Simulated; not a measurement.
# Single-point calculation of CmPt2

The run: single-point calculation of CmPt2 (Fd-3m, 6 atoms in the cell). Method and program: DFT PBEsol, scalar-relativistic, plane waves, PAW, spin-polarised.

It belongs to a series of runs on one base structure; here: volume 18.481 Å³/atom. Figures and captions count atoms from 1; the log counts them from 0 in places.

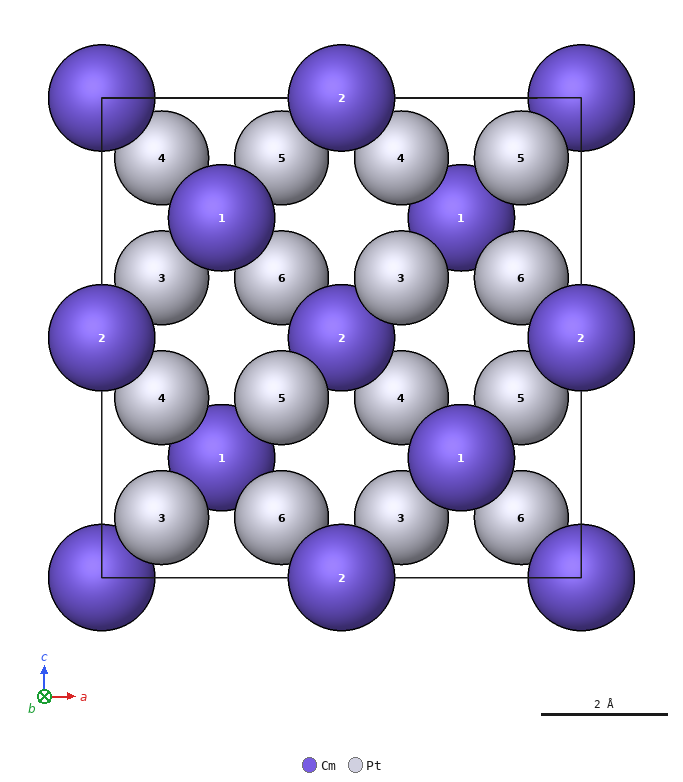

Fig. 1: The structure as given in the input (spheres-only view of the cell 4 times as large as that of the calculation, set on its symmetry axes, along the b axis; atoms are numbered from 1 in the order of the input).

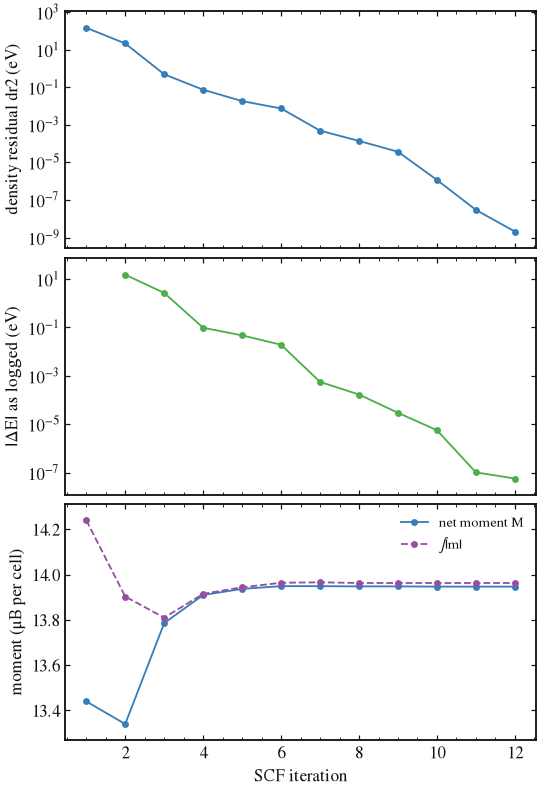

Fig. 2: Convergence of the self-consistent field: density residual dr2, size of the energy change and magnetic moment against the SCF iteration. The residual falls at every step. The net moment goes from 13.4 to 13.9 μB per cell.

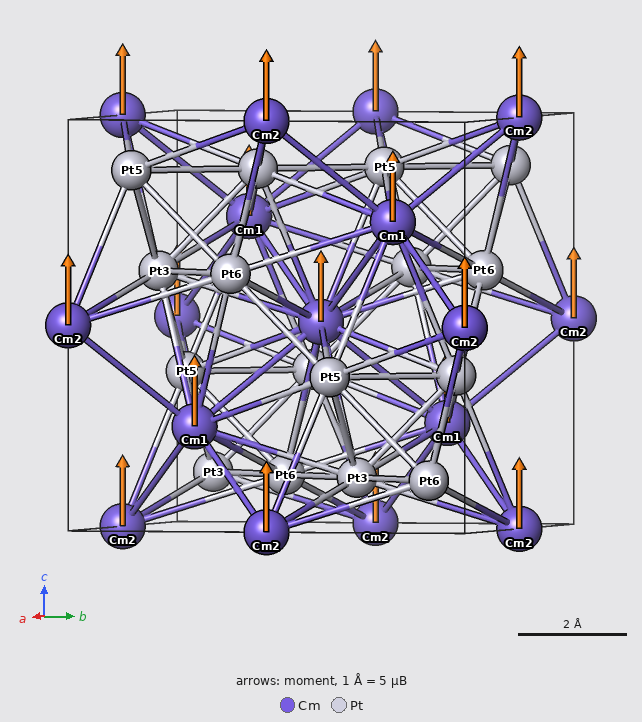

Fig. 3: Magnetic moments of the sites as orange arrows (ball-and-stick view of the cell 4 times as large as that of the calculation, set on its symmetry axes, seen at an oblique angle; atoms are numbered from 1 in the order of the input); small moments hardly show. The run is collinear, so the axis drawn is arbitrary. Site moments: Cm1, Cm2 (6.70 μB). They are counted near the atoms and needn't add up to the moment of the cell.

The input and output of the run follow.

**The input**
```yaml
crystal:
  lattice:
    - [0.0, 3.8131120171, 3.8131120171]
    - [3.8131120171, 0.0, 3.8131120171]
    - [3.8131120171, 3.8131120171, 0.0]
  atoms:
    - { symbol: Cm, position: [0.75, 0.75, 0.75], spin: 7.4 }
    - { symbol: Cm, position: [0.5, 0.5, 0.5], spin: 7.4 }
    - { symbol: Pt, position: [0.125, 0.125, 0.125] }
    - { symbol: Pt, position: [0.625, 0.125, 0.125] }
    - { symbol: Pt, position: [0.125, 0.625, 0.125] }
    - { symbol: Pt, position: [0.125, 0.125, 0.625] }
basis:
  ecutwfc: 420
  ecutrho_ratio: 4
kpoints:
  mp_grid: { grid: [8, 8, 8] }
hamiltonian:
  xc: pbesol
scf:
  occupations: { method: gaussian, width: 0.05 }
output:
  forces: true
  stress: true
  eigenvalues: true
  populations: true
magnetization:
  spin_polarized: true
```

Command:
```bash
dft run input.yaml --threads 4 --pin off --max-ram 8192MiB --backend cpu --events-out ev --progress --plain --runs-dir out
```

**Output**
```
Cm: projections on atomic orbitals take those of the free atom [Xe 4f14 5d10] 5f7 6s2 6p6 6d1 7s2, of charge +0.00 (hamiltonian.pseudopotentials.projection_atoms); the dataset's partial waves leave at most 1.5e-4 of an orbital's norm unspanned inside its sphere
Engine: dft, aarch64-unknown-linux-gnu
Pseudopotentials: kind: paw
Pseudopotential: Cm, paw, valence charge 18, recommended cutoff 420 eV (normal), Cm.paw
Pseudopotential: Pt, paw, valence charge 18, recommended cutoff 420 eV (normal), Pt.paw
Functional definition: PBEsol
  exchange = pbesol_x
  correlation = pbesol_c
Crystal: 6 atoms, lattice volume = 110.884 Å³
Basis set: ecut = 420 eV, 2109 PW (Γ), exchange–correlation on 80×80×80 points (8 copies of the dense FFT grid, shifted against one another)
Bands: 74, of which v1, the nominal top of the filled ones, is band 54 counted from 1 (53 counted from 0)
Symmetry: 48 space group operations
Space group: Fd-3m (ITA 227), of the structure as read, at distance tolerance 4.8e-5 Å
Magnetic group: BNS 227.128 (UNI 1630), of the structure as read, at distance tolerance 4.8e-5 Å
k-points: 29 of 512
Non-local potential: Cm, projectors of the file, l = 0: 3, l = 1: 2, l = 2: 2, l = 3: 3
Non-local potential: Pt, projectors of the file, l = 0: 3, l = 1: 2, l = 2: 2, l = 3: 1
PAW form: soft (Blöchl's): semilocal exchange-correlation on the pseudo side does not see the compensation charge
PAW frozen core: Cm, regenerated for the run's functional, and the local potential with it (the file was generated under x = pbe(κ = 0.804, μ = 0.2195149727645171), c = pbe(β = 0.06672455060314922))
PAW frozen core: Pt, regenerated for the run's functional, and the local potential with it (the file was generated under x = pbe(κ = 0.804, μ = 0.2195149727645171), c = pbe(β = 0.06672455060314922))
PAW one-centre angular grid: Cm, 590 points (default); XC on 64 Gauss nodes
PAW one-centre angular grid: Pt, 590 points (default); XC on 64 Gauss nodes
Initial density: superposition of atomic densities (chi_scale 0.1, normalization cell, long waves kept (reshape's long-wave potential 0.00 eV rms))
Starting moments: Σ|m| = 14.8 μB on 2 of 6 sites
Initial wavefunctions: pseudopotential atomic-orbital guess
Functional: x = pbesol(κ = 0.804, μ = 0.12345679012345678), c = pbesol(β = 0.046)
SCF iter   1: F=—  HF=-81546.406181 eV  |F-HF|=—  |Δ(HF+E_count)|=         —  Δρ=1.21e-1 (↑1.21e-1 ↓1.21e-1)  dr2=1.45e2  dr2_m=2.19e-1  M=13.440 μB ∫|m|=14.240 μB  β_m=0.30  ethr=3.10e-3  ⟨swp⟩=4.6  Hψ=12443  notcnv=0  defer=15
Mixer restart at iter 1: flushing history
preconditioner: auto → Kerker (q_TF=auto, 2.716 Å⁻¹)  [metal: Δε(μ)=0.005 eV  Ē_g=9.143 eV  σ=0.050 eV  W_gap=0.06  n_scr=26 (ndim 8)  ℏωp=29.9 eV  f_vac=0.000  D(μ)=6.58/eV (n_scr^D=58)]
spin=Collinear: Kerker preconditioning applied to the charge; magnetization (m = ρ↑ − ρ↓) channel mixes plain (no charge-response kernel on spin).
SCF iter   2: F=—  HF=-81531.473983 eV  |F-HF|=—  |Δ(HF+E_count)|=    1.49e1  Δρ=4.83e-2 (↑4.68e-2 ↓4.83e-2)  dr2=2.12e1  dr2_m=8.22e-2  M=13.340 μB ∫|m|=13.903 μB  β_m=0.38  ethr=3.10e-3  ⟨swp⟩=2.7  Hψ=8637  notcnv=0  defer=417
SCF iter   3: F=—  HF=-81528.819791 eV  |F-HF|=—  |Δ(HF+E_count)|=    2.65e0  Δρ=1.03e-2 (↑9.42e-3 ↓1.03e-2)  dr2=4.84e-1  dr2_m=1.35e-2  M=13.786 μB ∫|m|=13.810 μB  β_m=0.56  ethr=3.10e-3  ⟨swp⟩=2.1  Hψ=7467  notcnv=0  defer=411
SCF iter   4: F=—  HF=-81528.916457 eV  |F-HF|=—  |Δ(HF+E_count)|=   9.67e-2  Δρ=5.38e-3 (↑5.38e-3 ↓4.75e-3)  dr2=7.32e-2  dr2_m=4.95e-3  M=13.910 μB ∫|m|=13.915 μB  β_m=0.71  ethr=4.48e-4  ⟨swp⟩=2.5  Hψ=6976  notcnv=0  defer=411
SCF iter   5: F=—  HF=-81528.963299 eV  |F-HF|=—  |Δ(HF+E_count)|=   4.68e-2  Δρ=2.74e-3 (↑1.02e-3 ↓2.74e-3)  dr2=1.82e-2  dr2_m=1.55e-3  M=13.937 μB ∫|m|=13.944 μB  β_m=0.86  ethr=6.77e-5  ⟨swp⟩=2.1  Hψ=7861  notcnv=0  defer=411
SCF iter   6: F=—  HF=-81528.982485 eV  |F-HF|=—  |Δ(HF+E_count)|=   1.92e-2  Δρ=1.26e-3 (↑5.54e-4 ↓1.26e-3)  dr2=7.38e-3  dr2_m=2.51e-4  M=13.949 μB ∫|m|=13.964 μB  β_m=0.93  ethr=1.69e-5  ⟨swp⟩=2.0  Hψ=7245  notcnv=0  defer=411
SCF iter   7: F=—  HF=-81528.981923 eV  |F-HF|=—  |Δ(HF+E_count)|=   5.62e-4  Δρ=3.97e-4 (↑3.97e-4 ↓2.91e-4)  dr2=4.87e-4  dr2_m=2.22e-5  M=13.949 μB ∫|m|=13.966 μB  β_m=0.96  ethr=6.84e-6  ⟨swp⟩=2.0  Hψ=6628  notcnv=0  defer=411
SCF iter   8: F=—  HF=-81528.982093 eV  |F-HF|=—  |Δ(HF+E_count)|=   1.70e-4  Δρ=1.65e-4 (↑1.65e-4 ↓1.25e-4)  dr2=1.38e-4  dr2_m=2.30e-6  M=13.948 μB ∫|m|=13.963 μB  β_m=0.98  ethr=4.51e-7  ⟨swp⟩=2.0  Hψ=5834  notcnv=0  defer=411
SCF iter   9: F=—  HF=-81528.982063 eV  |F-HF|=—  |Δ(HF+E_count)|=   2.99e-5  Δρ=8.01e-5 (↑8.01e-5 ↓7.52e-5)  dr2=3.67e-5  dr2_m=2.00e-6  M=13.948 μB ∫|m|=13.963 μB  β_m=0.98  ethr=1.28e-7  ⟨swp⟩=1.6  Hψ=5401  notcnv=0  defer=411
SCF iter  10: F=—  HF=-81528.982057 eV  |F-HF|=—  |Δ(HF+E_count)|=   5.71e-6  Δρ=1.69e-5 (↑1.69e-5 ↓9.91e-6)  dr2=1.16e-6  dr2_m=4.59e-8  M=13.947 μB ∫|m|=13.963 μB  β_m=0.99  ethr=3.40e-8  ⟨swp⟩=2.0  Hψ=5322  notcnv=0  defer=411
SCF iter  11: F=—  HF=-81528.982057 eV  |F-HF|=—  |Δ(HF+E_count)|=   1.04e-7  Δρ=3.71e-6 (↑2.75e-6 ↓3.71e-6)  dr2=2.95e-8  dr2_m=3.81e-9  M=13.947 μB ∫|m|=13.963 μB  β_m=0.99  ethr=1.08e-9  ⟨swp⟩=1.4  Hψ=4494  notcnv=0  defer=411
SCF iter  12: F=-81528.982057 eV  HF=-81528.982057 eV  |F-HF|=7.71e-10  |Δ(HF+E_count)|=   5.82e-8  Δρ=8.93e-7 (↑8.93e-7 ↓5.60e-7)  dr2=2.08e-9  dr2_m=1.12e-10  M=13.947 μB ∫|m|=13.963 μB  ethr=2.73e-11  ⟨swp⟩=7.9  Hψ=16086  notcnv=0
SCF 1 converged in 12 iterations: F = -81528.982057 eV  dr2 = 2.08e-9
  greatest PAW one-centre occupation: 1.000 electrons in one spin orbital (limit 2), on the Pt atom at site 5 (counted from 0), in its partial waves of l = 0
WARN: an SCF from antiferromagnetic starting moments (-7.40, 7.40, 0.00, 0.00, 0.00, 0.00 Bohr magnetons, atom by atom) was not made, by what the run has read of turns of its moments that order reads lower: the deck asks for what bars it, or types moments that do (magnetization.spin_polarized, in the input reference, names some of the keys), or the run goes by scf.lower_state_search: light, the default, which as a rule tries one only behind a close that has lost an order of both signs, or on which an open d or half-filled 4f shell of a PAW file has lost a moment that was set nearer to Hund's than to what is left; or, under a Hubbard U, one that names an f shell that the input leaves bare beside given moments, or a larger moment for a shell of low spin that is given one. standard, with a start from the atoms, tries one behind each close (in a relaxation, ahead of its steps or at their end). To set out from that order, type those moments (crystal.atoms[].spin; where shells were raised to Hund's moment, beside crystal.symmetry.detect: false) under scf.lower_state_search: light. The bands of the close that named these starting moments, or of the one ahead of a search that led to it (under cold or Methfessel-Paxton smearing those of the Gaussian ahead of it) read a cost of -48.28 meV for the turn to them, carried on from a small turn
SCF converged after 12 iterations
Magnetization: 13.9473 μB (60.9737 up, 47.0263 down)
Absolute magnetization: 13.9651 μB (∫|ρ↑−ρ↓|, with the PAW one-centre terms)
Spin contamination: 0.1014 ħ² per cell (⟨S²⟩ above its minimum at these occupations)
Per-site moments (μB) at R_I (Å): [(6.69987179493012, 1.3041870026950817), (6.699871794930122, 1.3041870026950817), (0.02975684164525877, 1.1122144129450715), (0.029756841645260188, 1.1122144129450715), (0.029756841645259914, 1.1122144129450715), (0.029756841645257843, 1.1122144129450715)]
Free energy (F): -81528.982057 eV
Harris-Foulkes:  -81528.982057 eV  (|F-HF|=7.71e-10)
Internal energy: -81528.978924 eV  (E = F + TS)
E sigma→0 (E₀):  -81528.980491 eV
Entropy (-TS):   -0.003134 eV (-0.522 meV/atom)
Fermi energy:    21.293788 eV
--- Per-component energies (eV) ---
  E_band       = -405.456193
  E_kinetic    = 3275.670381
  E_local      = -9633.856184  (includes V_loc(G=0)·N_el)
  E_nonlocal   = 2376.519229
  E_hartree    = 3652.095625
  E_xc         = -1397.456601
  E_vxc        = -1601.735851  (∫ρ·V_xc dr)
  E_paw        = -64679.067107  (= ΣΔE_a)
  E_vpaw       = -2126.241636  (= ΣTr[D̂ρ^β])
  E_aug_tail   = 0.000629  (compensation charges beyond the density's cutoff)
  E_ewald      = -15124.536098
  E_core_change = 1.651202  (= ΣΔE_core)
  E_smearing   = -0.003134  (= −TS)
  E_closure    = 0.000000  (closes the sum)
  Σ components = -81528.982057   (vs F -81528.982057, Δ=0.00e0)
--- Forces (eV/Å), atoms counted from 1 ---
  atom   1  Cm     0.00000000     0.00000000     0.00000000
  atom   2  Cm    -0.00000000     0.00000000     0.00000000
  atom   3  Pt     0.00000000    -0.00000000    -0.00000000
  atom   4  Pt     0.00000000    -0.00000000     0.00000000
  atom   5  Pt     0.00000000    -0.00000000     0.00000000
  atom   6  Pt     0.00000000    -0.00000000    -0.00000000
  max |Σ_I F_I| component: 2.31e-18 eV/Å
--- Stress (GPa, compression-positive) ---
        0.284378      -0.000000       0.000000
       -0.000000       0.284378      -0.000000
        0.000000      -0.000000       0.284378
  P = ⅓ Tr σ = 0.2844 GPa (2.844 kbar)
--- Band table (eV; the first three rows and the last of 58) ---
  k-point 0 ↑: bands = ["-77.3480", "-77.3146", "-77.3146", "-77.3146", "-31.9370", "-31.6406", "-31.6406", "-31.6406", "-31.5406", "-31.5406", "-31.3566", "-31.3566", "-31.3566", "-31.3482", "-31.3482", "-31.3482", "-30.3852", "-30.2864", "-0.6993", "-0.6993", "-0.6993", "-0.0825", "-0.0825", "-0.0825", "11.9524", "14.3706", "14.8837", "14.8837", "14.8837", "16.1838", "16.1838", "16.8250", "16.8250", "16.8250", "18.2460", "18.2981", "18.2981", "18.2981", "18.3319", "18.3319", "18.3319", "18.5163", "18.5163", "18.5163", "18.6355", "18.6355", "18.6355", "18.6387", "19.4046", "19.4046", "19.4697", "19.4697", "19.4697", "19.6194", "19.6194", "19.6194", "19.8525", "19.8525", "21.1264", "21.1264", "21.1264", "21.8087", "21.8087", "21.8087", "21.8871", "23.5009", "23.5009", "23.5009", "27.5244", "27.6057", "27.6057", "28.4604", "28.4604", "28.4604"]
  k-point 1 ↑: bands = ["-77.3471", "-77.3155", "-77.3146", "-77.3146", "-31.9242", "-31.6384", "-31.6349", "-31.6349", "-31.5376", "-31.5376", "-31.3650", "-31.3641", "-31.3641", "-31.3566", "-31.3496", "-31.3496", "-30.3815", "-30.2893", "-0.7072", "-0.7072", "-0.6941", "-0.0949", "-0.0727", "-0.0727", "12.1380", "14.4948", "14.9601", "14.9664", "14.9664", "16.2268", "16.2268", "16.6698", "16.8079", "16.8079", "18.2175", "18.2482", "18.2603", "18.2703", "18.2703", "18.3724", "18.3724", "18.4811", "18.4811", "18.5849", "18.6227", "18.6421", "18.6792", "18.6792", "19.1157", "19.1157", "19.3037", "19.3037", "19.3477", "19.5156", "19.5156", "19.6316", "20.2090", "20.2090", "20.7159", "20.9888", "20.9888", "21.2285", "21.8086", "22.1166", "22.1166", "23.4014", "23.4014", "24.1534", "27.4203", "27.4203", "27.8034", "28.4901", "28.4901", "28.6005"]
  k-point 2 ↑: bands = ["-77.3445", "-77.3181", "-77.3146", "-77.3146", "-31.8909", "-31.6297", "-31.6214", "-31.6214", "-31.5265", "-31.5265", "-31.4110", "-31.3887", "-31.3887", "-31.3566", "-31.3503", "-31.3503", "-30.3719", "-30.2969", "-0.7250", "-0.7250", "-0.6941", "-0.1096", "-0.0502", "-0.0502", "12.6409", "14.7582", "15.1742", "15.1742", "15.2442", "16.3176", "16.3629", "16.3629", "16.8090", "16.8090", "17.9844", "18.1247", "18.1879", "18.1879", "18.2556", "18.4004", "18.4004", "18.4658", "18.5253", "18.5253", "18.6313", "18.6339", "18.6339", "18.6720", "18.7825", "18.7825", "18.8790", "18.8790", "18.9898", "19.5133", "19.5866", "19.5866", "19.6611", "19.9252", "19.9252", "21.0946", "21.6201", "21.6201", "21.8084", "22.3087", "22.3087", "23.2874", "23.2874", "24.7124", "27.1235", "27.1235", "28.0004", "28.4986", "28.6391", "28.6391"]
  k-point 28 ↓: bands = ["-77.3114", "-77.3114", "-77.2947", "-77.2947", "-31.6978", "-31.6978", "-31.5342", "-31.5342", "-31.4728", "-31.4728", "-31.4531", "-31.4531", "-31.3740", "-31.3740", "-31.3646", "-31.3646", "-26.7082", "-26.7082", "1.6586", "1.6586", "2.1782", "2.1782", "2.7274", "2.7274", "14.8584", "14.8584", "16.0553", "16.0553", "16.3794", "16.3794", "16.6434", "16.6434", "17.2561", "17.2561", "17.4047", "17.4047", "17.8284", "17.8284", "17.8973", "17.8973", "18.9342", "18.9342", "18.9356", "18.9356", "19.9773", "19.9773", "21.1755", "21.1755", "22.0153", "22.0153", "22.0281", "22.0281", "22.2997", "22.2997", "22.3238", "22.3238", "22.4995", "22.4995", "22.5222", "22.5222", "22.5749", "22.5749", "23.9713", "23.9713", "24.3425", "24.3425", "25.8937", "25.8937", "27.1264", "27.1264", "27.4749", "27.4749", "29.1432", "29.1432"]
--- Löwdin populations: 6 sites ---
  site symbol       q [e]    m [muB]
     0     Cm     18.2929     6.9404
     1     Cm     18.2929     6.9404
     2     Pt     17.7062     0.0193
     3     Pt     17.7062     0.0193
     4     Pt     17.7062     0.0193
     5     Pt     17.7062     0.0193
  spilling = 0.005458 (of n_electrons = 108.000000)
```

**File populations.tsv**
```
# site	symbol	l	j	q_up	q_dn
# orbitals = lowdin
# n_electrons = 108.000000
# spilling = 0.005458
# projection_atom_Cm: [Xe 4f14 5d10] 5f7 6s2 6p6 6d1 7s2
0	Cm	0_6S	-	0.970958	0.972609
0	Cm	0_7S	-	0.385111	0.362643
0	Cm	1_6P	-	2.972576	2.955913
0	Cm	2_6D	-	1.343835	1.107415
0	Cm	3_5F	-	6.944192	0.277645
1	Cm	0_6S	-	0.970958	0.972609
1	Cm	0_7S	-	0.385111	0.362643
1	Cm	1_6P	-	2.972576	2.955913
1	Cm	2_6D	-	1.343835	1.107415
1	Cm	3_5F	-	6.944192	0.277645
2	Pt	0_5S	-	0.982507	0.981976
2	Pt	0_6S	-	0.436826	0.447707
2	Pt	1_5P	-	2.995348	2.994371
2	Pt	2_5D	-	4.448053	4.419386
3	Pt	0_5S	-	0.982507	0.981976
3	Pt	0_6S	-	0.436826	0.447707
3	Pt	1_5P	-	2.995348	2.994371
3	Pt	2_5D	-	4.448053	4.419386
4	Pt	0_5S	-	0.982507	0.981976
4	Pt	0_6S	-	0.436826	0.447707
4	Pt	1_5P	-	2.995348	2.994371
4	Pt	2_5D	-	4.448053	4.419386
5	Pt	0_5S	-	0.982507	0.981976
5	Pt	0_6S	-	0.436826	0.447707
5	Pt	1_5P	-	2.995348	2.994371
5	Pt	2_5D	-	4.448053	4.419386
```

**Summary**

- outcome: converged
- space group (tolerance 0.01 Å): Fd-3m (227)
- electrons treated: 108
- free energy: −81528.9821 eV
- Fermi energy: 21.294 eV
- gap on the k-point mesh: none (metallic)
- net moment of the cell: 13.95 μB
- integrated absolute moment: 13.97 μB
- pressure: 0.28 GPa
- largest force (length of the vector): under 0.001 eV/Å
- hardware: 4 threads of Arm Neoverse V1, 24 GiB of memory available, shared host
- wall time: 15 s (CPU time 54 s)
- peak memory: 0.77 GiB

**Remarks**

The electronic state found may not be the lowest one. Warnings of the run: another magnetic order may lie lower. Spin–orbit coupling is left out, which matters for Cm and Pt.
